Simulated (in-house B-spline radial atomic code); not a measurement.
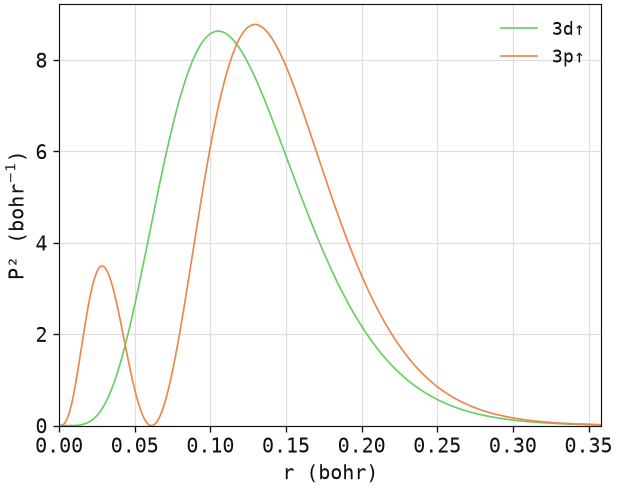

System: Am⁷¹⁺ (Z = 95, 24 electrons), configuration [Ar] 3d6 (high spin). All numbers are computed, not measured: scalar-relativistic (spin-free one-electron X2C) RPBE, spin-polarised, spherical fractional occupations, Fermi nucleus, basis-set limit (an in-house B-spline radial code). Radial functions and radii carry no picture-change correction.

The plot shows the radial probability densities P² of 3p up and 3d up.

Describe it and give its main numbers.

3d up: outer maximum at 0.105 bohr, ⟨r⟩ = 0.125 bohr, 0 nodes, eigenvalue −8793 eV; 3p up: outer maximum at 0.130 bohr, ⟨r⟩ = 0.138 bohr, 1 node, eigenvalue −9711 eV.

Time and hardware: the calculation behind this needed 0.2 s of wall time on one thread (processor not recorded).
